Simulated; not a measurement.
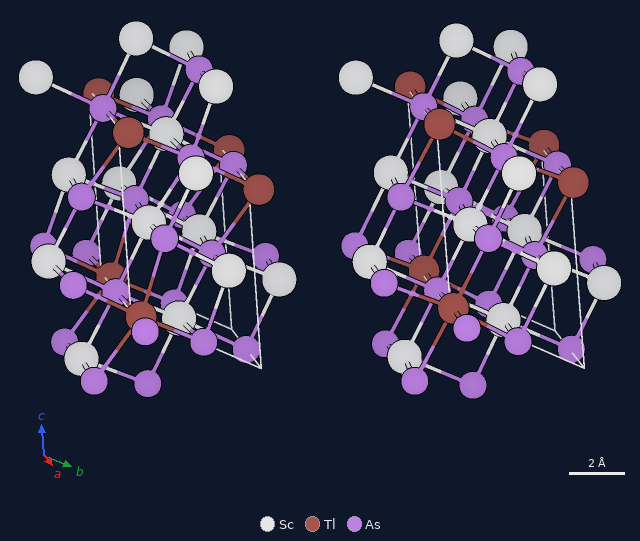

Two geometries of a crystal of Sc3TlAs4 (built on the Li3TaO4-139 type type), drawn at one scale. One is the start of a relaxation, the other its converged end. A ball-and-stick model of the cell of the calculation, reduced to other axes, seen slightly off an axis. Lengths and directions refer to the drawn axes.

Method: DFT, PBEsol, plane waves, PAW. Set-up: plane-wave cutoff 420 eV; k-point mesh 4 × 4 × 4; occupations fermi dirac; smearing width 0.05 eV; no spin polarisation; cell and atoms relaxed; force threshold 0.01 eV/Å; at most 120 steps.

Q: Which one is relaxed?

A: The left one is the relaxed one. Case: shaken. The largest move relative to the cell is that of the Tl atom, 0.42 Å along [3 3 −1]. Largest moves by element: Tl 0.42 Å, As 0.33 Å, Sc 0.20 Å. Cell: a 5.425 → 5.456 Å (+0.6 %), b 5.616 → 5.466 Å (−2.7 %), c 6.828 → 6.838 Å (+0.1 %), α 114.1° → 113.5°, β 112.1° → 113.5°, γ 90.6° → 90.0°. Volume −2.4 %. Some distances before and after: As–As 3.953 → 3.286 Å, As–Sc 3.049 → 2.846 Å, As–Sc 2.622 → 2.769 Å, As–Sc 2.861 → 2.716 Å. Bond angles that change, for instance: As–Tl–As 178.6° → 158.9°, As–Tl–As 90.7° → 72.6°, Sc–As–Tl 88.9° → 107.0°. Within 0.06 Å the space group is P1 at the start and Fmm2 at the end; at a tighter tolerance it can be lower. Over 13 accepted moves (14 points after the start) the energy falls by 0.298 eV per cell of the calculation. Largest force component: 0.9 eV/Å at the start, 0.0089 eV/Å at the end. The pressure goes from −0.11 to −0.01 GPa. At 1 point the geometry stayed and the basis and grid were re-selected for the new cell (energy shift of 0.6 meV per cell of the calculation at most each time).

The PBEsol relaxation behind this (8 atoms in its input) took 1.9 min of wall time on 4 threads of Arm Neoverse V2, with a peak memory of 0.75 GiB. The command was `dft run input.yaml --threads 4 --pin off --max-ram 4608MiB --backend cpu --events-out ev --progress --plain --runs-dir out`. The host was shared, and the program was a development build.
